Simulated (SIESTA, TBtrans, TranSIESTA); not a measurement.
# Transport through 7 atomic layers of Ge(001), Ge-terminated, between Pd(100) leads (relaxed at zero bias, lead layers held), part 2 of 4

Aim: how much does the transmission of 7 atomic layers of Ge(001), Ge-terminated, between Pd(100) leads (relaxed at zero bias, lead layers held) hang on the level of theory, and what does each level cost? The current runs along the third cell vector; the first and last atoms are layers of the leads.

SIESTA 5.4.2, TranSIESTA 5.4.2 and TBtrans 5.4.2; PBE, numerical atomic orbitals (DZP), PseudoDojo norm-conserving files converted to PSML; other levels are named step by step (the session's first sound run).

So far. Step 2 (Relaxation with the leads held): The path lists 6 of the run's 7 geometries; the energy of the last one is missing from the table. From the first geometry to the last the energy changes by -0.523 eV. Step 3 (One principal layer of the lead): SIESTA lists orbital radii in bohr. The longest on the lead's atoms, 7.50 bohr, is 3.97 Å, so two such orbitals overlap up to 7.94 Å; the nearest atoms of layers two apart are 10.05 Å apart.

In doubt: a PseudoDojo file used here is known to give poor structures and forces, which bears on pressures, cells, forces and phonons.

## (4) The junction at zero bias

This step: PBE, numerical atomic orbitals (DZP), PseudoDojo norm-conserving files converted to PSML; open system by non-equilibrium Green functions (TranSIESTA 5.4.2).

System of this step: 7 atomic layers of Ge(001), Ge-terminated, between Pd(100) leads as built, then relaxed. The cell holds 33 atoms: 26 Pd and 7 Ge. Cell: a = 3.940 Å, b = 3.940 Å, c = 36.138 Å, α = 90.0°, β = 90.0°, γ = 90.0°. Regions: left electrode layer, 8 atoms (8 Pd); scattering region, 17 atoms (10 Pd and 7 Ge); right electrode layer, 8 atoms (8 Pd). The structure's axis is c.

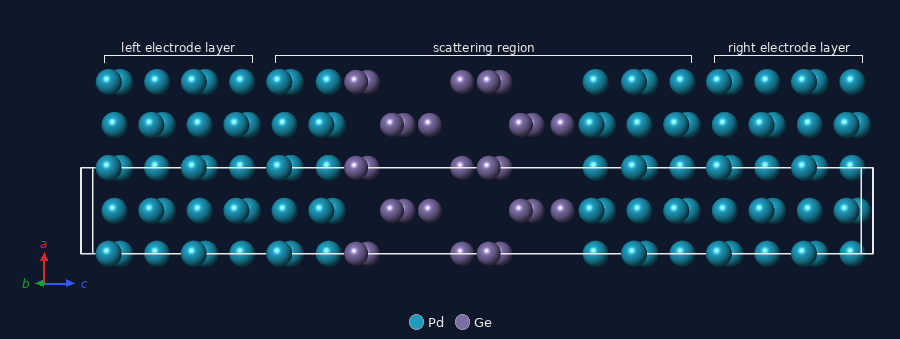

The cell of this step (palladium blue, germanium purple). 2×1×1 cells are drawn. Some periodic images of atoms are drawn too.

The scattering region is made self-consistent with the leads attached; the density comes from a contour in the complex plane, and the charge is free to flow in or out.

Input file DEV.fdf:

```
SystemLabel DEV
NumberOfAtoms 33
NumberOfSpecies 2
%block ChemicalSpeciesLabel
  1 46 Pd
  2 32 Ge
%endblock ChemicalSpeciesLabel
LatticeConstant 1.0 Ang
%block LatticeVectors
  3.940000 0.000000 0.000000
  0.000000 3.940000 0.000000
  0.000000 0.000000 36.138240
%endblock LatticeVectors
AtomicCoordinatesFormat Ang
%block AtomicCoordinatesAndAtomicSpecies
  0.000000 0.000000 0.985000 1
  1.970000 1.970000 0.985000 1
  1.970000 0.000000 2.955000 1
  0.000000 1.970000 2.955000 1
  0.000000 0.000000 4.925000 1
  1.970000 1.970000 4.925000 1
  1.970000 0.000000 6.895000 1
  0.000000 1.970000 6.895000 1
  0.000000 0.000000 8.880660 1
  1.970000 1.970000 8.859904 1
  1.970000 -0.000000 10.828284 1
  -0.000000 1.970000 10.903371 1
  -0.000000 0.000000 12.443125 2
  1.970000 -0.000000 14.099846 2
  1.970000 1.970000 15.586239 2
  -0.000000 1.970000 17.084422 2
  0.000000 -0.000000 18.582523 2
  1.970000 0.000000 20.068203 2
  1.970000 1.970000 21.726655 2
  1.970000 -0.000000 23.341700 1
  -0.000000 1.970000 23.265806 1
  0.000000 -0.000000 25.312328 1
  1.970000 1.970000 25.288902 1
  1.970000 0.000000 27.265245 1
  -0.000000 1.970000 27.280284 1
  0.000000 0.000000 29.243240 1
  1.970000 1.970000 29.243240 1
  1.970000 0.000000 31.213240 1
  0.000000 1.970000 31.213240 1
  0.000000 0.000000 33.183240 1
  1.970000 1.970000 33.183240 1
  1.970000 0.000000 35.153240 1
  0.000000 1.970000 35.153240 1
%endblock AtomicCoordinatesAndAtomicSpecies
XC.Functional GGA
XC.Authors PBE
PAO.BasisSize DZP
PAO.EnergyShift 0.01 Ry
PAO.SplitNorm 0.15
Mesh.Cutoff 300 Ry
ElectronicTemperature 300 K
Spin non-polarized
MaxSCFIterations 200
SCF.MustConverge true
SCF.DM.Tolerance 0.002
SCF.H.Tolerance 0.03 eV
TS.SCF.DM.Tolerance 0.0001
TS.SCF.H.Tolerance 2.205e-04 Ry
SCF.Mixer.Method Pulay
SCF.Mixer.Weight 0.05
SCF.Mixer.History 10
WriteMullikenPop 1
%block kgrid.MonkhorstPack
  8 0 0 0.0
  0 8 0 0.0
  0 0 2 0.0
%endblock kgrid.MonkhorstPack
%block TS.Elecs
  Left
  Right
%endblock TS.Elecs
%block TS.Elec.Left
  HS ELEC.TSHS
  DM-init bulk
  chemical-potential Left
  semi-inf-direction -A3
  electrode-position 1
  bulk true
  Eta 0.0001 eV
  Out-of-core true
  tbt.Out-of-core false
%endblock TS.Elec.Left
%block TS.Elec.Right
  HS ELEC.TSHS
  DM-init bulk
  chemical-potential Right
  semi-inf-direction +A3
  electrode-position end -1
  bulk true
  Eta 0.0001 eV
  Out-of-core true
  tbt.Out-of-core false
%endblock TS.Elec.Right
%block TS.ChemPots
  Left
  Right
%endblock TS.ChemPots
%block TS.ChemPot.Left
  mu V/2
  contour.eq
    begin
      C-Left
      T-Left
    end
%endblock TS.ChemPot.Left
%block TS.Contour.C-Left
  part circle
  from -110.0 eV + V/2 to -10 kT + V/2
  points 40
  method g-legendre
%endblock TS.Contour.C-Left
%block TS.Contour.T-Left
  part tail
  from prev to inf
  points 10
  method g-fermi
%endblock TS.Contour.T-Left
%block TS.ChemPot.Right
  mu -V/2
  contour.eq
    begin
      C-Right
      T-Right
    end
%endblock TS.ChemPot.Right
%block TS.Contour.C-Right
  part circle
  from -110.0 eV - V/2 to -10 kT - V/2
  points 40
  method g-legendre
%endblock TS.Contour.C-Right
%block TS.Contour.T-Right
  part tail
  from prev to inf
  points 10
  method g-fermi
%endblock TS.Contour.T-Right
TS.Elecs.Neglect.Principal true
TS.Contours.Eq.Pole 2.5 eV
%block TS.Contours.nEq
  neq
%endblock TS.Contours.nEq
%block TS.Contour.nEq.neq
  part line
  from -|V|/2 - 5 kT to |V|/2 + 5 kT
  delta 0.02 eV
  method mid-rule
%endblock TS.Contour.nEq.neq
Diag.ParallelOverK true
SaveElectrostaticPotential true
DM.UseSaveDM true
SolutionMethod transiesta
TS.Voltage 0 eV
TS.SCF.dQ.Converge false
TS.Contours.nEq.Eta 0.005 eV
```

On the command line:

```
$ OMP_NUM_THREADS=1 mpirun -n 4 siesta DEV.fdf > dzp.scf0.out
```

Output:

```text
[set-up: chosen lines alone; mixer, timer, moment and ruler lines and repeats of a warning are left out throughout]
                           *  WELCOME TO SIESTA  *
reinit: Reading from file DEV.fdf
reinit: System Label: DEV
Semicore shell(s) with  8 electrons included in the valence for Pd
Semicore shell(s) with 10 electrons included in the valence for Ge
# WARNING: This information might be incomplete!
siesta: System type = bulk
initatomlists: Number of atoms, orbitals, and projectors:     33   620   594
redata: Spin configuration                          = none
redata: Mesh Cutoff                                 =   300.0000 Ry
redata: Max. number of SCF Iter                     =      200
Total number of electrons:   566.000000
siesta: k-grid: Number of k-points = 77
Electrode: Left has very few k-points in the semi-infinite direction, at least 20 is recommended.
ts: Voltage                                         =    0.0000 Volts
ts: Electronic temperature                          =  300.000000 K
ts: Solution method                                 =    BTD
ts:           >> Electrodes <<
ts: >> Left
ts:   Semi-infinite direction for electrode         = negative wrt. E3
ts:   Chemical shift                                =    0.000000 eV
ts:   Electronic temperature                        =  300.000000 K
ts:   Bulk H, S in electrode region                 =    T
ts: >> Right
ts:   Semi-infinite direction for electrode         = positive wrt. E3
ts:   Chemical shift                                =    0.000000 eV
ts:   Electronic temperature                        =  300.000000 K
ts:   Bulk H, S in electrode region                 =    T
ts:            >> Residual contour <<
ts:    Number of poles                              =   16
ts:          >> Equilibrium contour <<
 Left principal cell is perfect!
 Right principal cell is perfect!
Attempting to read DM, EDM from TSDE file... Failed...
Attempting to read DM from file... Failed...
transiesta: Initialization run using siesta
InitMesh: MESH = 48 x 48 x 384 = 884736
InitMesh: Mesh cutoff (required, used) =   300.000   312.055 Ry
[...]
iscf     Eharris(eV)        E_KS(eV)     FreeEng(eV)     dDmax    Ef(eV) dHmax(eV)
   scf:    1  -112342.108573  -112708.250111  -112708.371313  0.966310 -4.781706141.990391
   scf:    2   -76504.790821  -101408.939853  -101409.015814  0.888601 -6.123270**********
   scf:    3  -111309.867347  -112638.576262  -112638.680065  0.814489 -4.455267111.551278
   scf:    4  -112832.803963  -112814.832359  -112814.954412  0.169854 -4.926605 53.910611
   scf:    5  -112679.849994  -112782.545887  -112782.665166  0.060670 -4.936197 80.247405
   scf:    6  -112839.573897  -112834.676474  -112834.794479  0.056146 -5.012715 12.016345
   scf:    7  -112824.810913  -112831.552643  -112831.674990  0.035175 -5.109138 29.497035
   scf:    8  -112820.312059  -112826.798434  -112826.923310  0.028658 -5.213610 39.548307
   scf:    9  -112841.931410  -112837.772662  -112837.898224  0.063738 -5.564110  9.500551
   scf:   10  -112838.537450  -112838.287988  -112838.413918  0.021196 -5.676071  4.476558
   scf:   11  -112836.903036  -112838.032145  -112838.156806  0.009275 -5.689847  6.558522
   scf:   12  -112838.497915  -112838.395833  -112838.521791  0.008316 -5.697254  1.859194
   scf:   13  -112838.414780  -112838.409397  -112838.535610  0.002395 -5.699895  1.074126
   scf:   14  -112838.423934  -112838.420497  -112838.547305  0.008486 -5.707809  0.447179
   scf:   15  -112838.432173  -112838.427868  -112838.555455  0.011072 -5.700858  0.371034
   scf:   16  -112838.432301  -112838.430535  -112838.558417  0.003731 -5.690836  0.210756
   scf:   17  -112838.429240  -112838.430680  -112838.558877  0.003375 -5.683922  0.330918
   scf:   18  -112838.430960  -112838.431002  -112838.559288  0.001363 -5.686674  0.195175
   scf:   19  -112838.431054  -112838.431155  -112838.559546  0.001124 -5.687520  0.134992
   scf:   20  -112838.431105  -112838.431164  -112838.559636  0.000675 -5.690804  0.067278
   scf:   21  -112838.431091  -112838.431155  -112838.559683  0.000570 -5.690347  0.060107
   scf:   22  -112838.431310  -112838.431241  -112838.559774  0.000554 -5.690150  0.028227
SCF Convergence by DM+H criterion
max |DM_out - DM_in|         :     0.0005536442
max |H_out - H_in|      (eV) :     0.0282265246
SCF cycle converged after 22 iterations
[...]
*  WELCOME TO TRANSIESTA  *
[...]
transiesta: Initializing bulk DM in electrodes.
[...]
transiesta: Charge distribution, target =    566.00000
Total charge                  [Q]  :    565.98212
Device                        [D]  :    276.85101
Left                          [E1] :   142.80365
Left                 / device [C1] :     1.13012
Right                         [E2] :   142.80365
Right                / device [C2] :     1.19733
Other                         [O]  :      1.19635
Excess charge                [dQ]  : -1.78839E-02
ts-q:         D        E1        C1        E2        C2         dQ
ts-q:  1007.106   142.804 -1462.222   142.804     0.404 -0.734E+03
[...]
iscf     Eharris(eV)        E_KS(eV)     FreeEng(eV)     dDmax    Ef(eV) dHmax(eV)
[... further lines left out ...]
ts-q:     0.043   142.804    -0.065   142.804    -0.052 -0.279E+03
ts-scf:   13    87117.768990    87118.487818    87118.487818  0.012414 -5.690150177.388182
ts-q:     0.042   142.804    -0.063   142.804    -0.051 -0.279E+03
ts-scf:   14    87118.035080    87119.755549    87119.755549  0.030970 -5.690150  4.668744
ts-q:     0.042   142.804    -0.063   142.804    -0.051 -0.279E+03
ts-scf:   15    87119.682216    87119.782538    87119.782538  0.002036 -5.690150  0.080349
ts-q:     0.042   142.804    -0.063   142.804    -0.051 -0.279E+03
ts-scf:   16    87119.782722    87119.782570    87119.782570  0.000023 -5.690150  0.005108
ts-q:     0.042   142.804    -0.063   142.804    -0.051 -0.279E+03
ts-scf:   17    87119.782590    87119.782566    87119.782566  0.000000 -5.690150  0.005006
ts-q:     0.042   142.804    -0.063   142.804    -0.051 -0.279E+03
ts-scf:   18    87119.782586    87119.782562    87119.782562  0.000001 -5.690150  0.004756
ts-q:     0.042   142.804    -0.063   142.804    -0.051 -0.279E+03
ts-scf:   19    87119.782581    87119.782559    87119.782559  0.000001 -5.690150  0.004518
ts-q:     0.042   142.804    -0.063   142.804    -0.051 -0.279E+03
ts-scf:   20    87119.782577    87119.782555    87119.782555  0.000001 -5.690150  0.004292
ts-q:     0.042   142.804    -0.063   142.804    -0.051 -0.279E+03
ts-scf:   21    87119.782573    87119.782552    87119.782552  0.000000 -5.690150  0.004077
ts-q:     0.042   142.804    -0.063   142.804    -0.051 -0.279E+03
ts-scf:   22    87119.782569    87119.782549    87119.782549  0.000000 -5.690150  0.003873
ts-q:     0.042   142.804    -0.063   142.804    -0.051 -0.279E+03
ts-scf:   23    87119.782565    87119.782546    87119.782546  0.000000 -5.690150  0.003676
ts-q:     0.042   142.804    -0.063   142.804    -0.051 -0.279E+03
ts-scf:   24    87119.782843    87119.782493    87119.782493  0.000008 -5.690150  0.000038
SCF Convergence by DM+H criterion
max |DM_out - DM_in|         :     0.0000083239
max |H_out - H_in|      (eV) :     0.0000376476
     Q(TS) - Q(dev)          :  -279.2691493524
SCF cycle converged after 24 iterations
[...]
siesta: E_KS(eV) =           107406.2819
[...]
transiesta: Charge distribution, target =    566.00000
Total charge                  [Q]  :    286.73085
Device                        [D]  :      0.04182
Left                          [E1] :   142.80365
Left                 / device [C1] :    -0.06337
Right                         [E2] :   142.80365
Right                / device [C2] :    -0.05124
Other                         [O]  :      1.19635
Excess charge                [dQ]  : -2.79269E+02
[...]
siesta: Final energy (eV):
siesta:  Band Struct. = -273217.545287
siesta:       Kinetic =   19740.680375
siesta:       Hartree =-1199858.088183
siesta:         Edftu =       0.000000
siesta:       Eso     =       0.000000
siesta:    Ext. field =       0.000000
siesta:         Exch. =  -12247.592687
siesta:         Corr. =    -661.588127
siesta:     Bulk bias =       0.000000
siesta:   Exch.-corr. =  -12909.180814
siesta:  Ion-electron = 1288018.102803
siesta:       Ion-ion =   12414.767751
siesta:       Ekinion =       0.000000
siesta: D3 dispersion =       0.000000
siesta:         Total =  107406.281931
ts:         E-dN  =       0.000000
ts:     Band Stru =     148.055905
ts:       Kinetic =       1.028237
ts:      Ion-elec = 1287471.255504
ts:         Total =   87119.782493
siesta:         Fermi =      -5.690150
[...]
WARNING: BASIS_ENTHALPY and BASIS_HARRIS_ENTHALPY files are deprecated. They will be removed in future releases.
[...]
Job completed
Job completed
```

Run time: 20 min. Hardware: 4 MPI ranks of Arm Neoverse V1, shared host; peak memory 1.6 GiB.

The run finished; it serves as a test, and its numbers are not taken as the result.

The cycle met its tolerances with 279 electrons missing, so this case is not a sound solution and its transmission is not used. The charge balance is the check that shows it.

## (5) Self-consistent junction, 0 V, case periodic cell

This step: PBE, numerical atomic orbitals (DZP), PseudoDojo norm-conserving files converted to PSML; periodic run of the junction (SIESTA 5.4.2).

Changed here: periodic cell. A periodic run needs no contour and no self-energies in its cycle; at zero bias it agrees with the open one where the leads screen well.

Edit DEV.fdf of step 4 so:

```diff
@@ -59,6 +59,4 @@
 SCF.MustConverge true
-SCF.DM.Tolerance 0.002
-SCF.H.Tolerance 0.03 eV
-TS.SCF.DM.Tolerance 0.0001
-TS.SCF.H.Tolerance 2.205e-04 Ry
+SCF.DM.Tolerance 0.0001
+SCF.H.Tolerance 0.001 eV
 SCF.Mixer.Method Pulay
@@ -156,5 +154,3 @@
 DM.UseSaveDM true
-SolutionMethod transiesta
-TS.Voltage 0 eV
-TS.SCF.dQ.Converge false
-TS.Contours.nEq.Eta 0.005 eV
+SolutionMethod diagon
+TS.HS.Save true
```

On the command line:

```
$ OMP_NUM_THREADS=1 mpirun -n 4 siesta DEV.fdf > periodic.scf0.out
```

Output:

```text
[...]
initatomlists: Number of atoms, orbitals, and projectors:     33   620   594
siesta: k-grid: Number of k-points = 77
Attempting to read DM from file... Failed...
InitMesh: MESH = 48 x 48 x 384 = 884736
[...]
iscf     Eharris(eV)        E_KS(eV)     FreeEng(eV)     dDmax    Ef(eV) dHmax(eV)
[...]
scf:   28  -112838.431128  -112838.431138  -112838.559887  0.000038 -5.060373  0.002876
   scf:   29  -112838.431121  -112838.431130  -112838.559887  0.000030 -5.060339  0.001574
   scf:   30  -112838.431122  -112838.431126  -112838.559888  0.000035 -5.060323  0.001323
   scf:   31  -112838.431116  -112838.431121  -112838.559888  0.000044 -5.060317  0.000899
[...]
SCF Convergence by DM+H criterion
max |DM_out - DM_in|         :     0.0000436324
max |H_out - H_in|      (eV) :     0.0008993547
SCF cycle converged after 31 iterations
siesta:         Total = -112838.431121
siesta:         Fermi =      -5.060317
Job completed
```

Run time: 12 min. Hardware: 4 MPI ranks; peak memory 1.6 GiB.

Counted from each run's Fermi level, the end layer's on-site energies lie 0.011 eV from those of the bulk electrode, a small step on average.

(Part 2 of 4 ends here.)

[Logs are printed without paths, hosts, clocks, repeated set-up lines and the standing remarks that a program may print on its own settings, such as how far it seeks lower states.]

[Hosts, paths, dates, database ids (printed as entryN), source tags and the programs' standing remarks are cut or masked in the printed files.]

[The hand estimate by Mott's formula is printed only where it lies within 25 % of the full integral.]
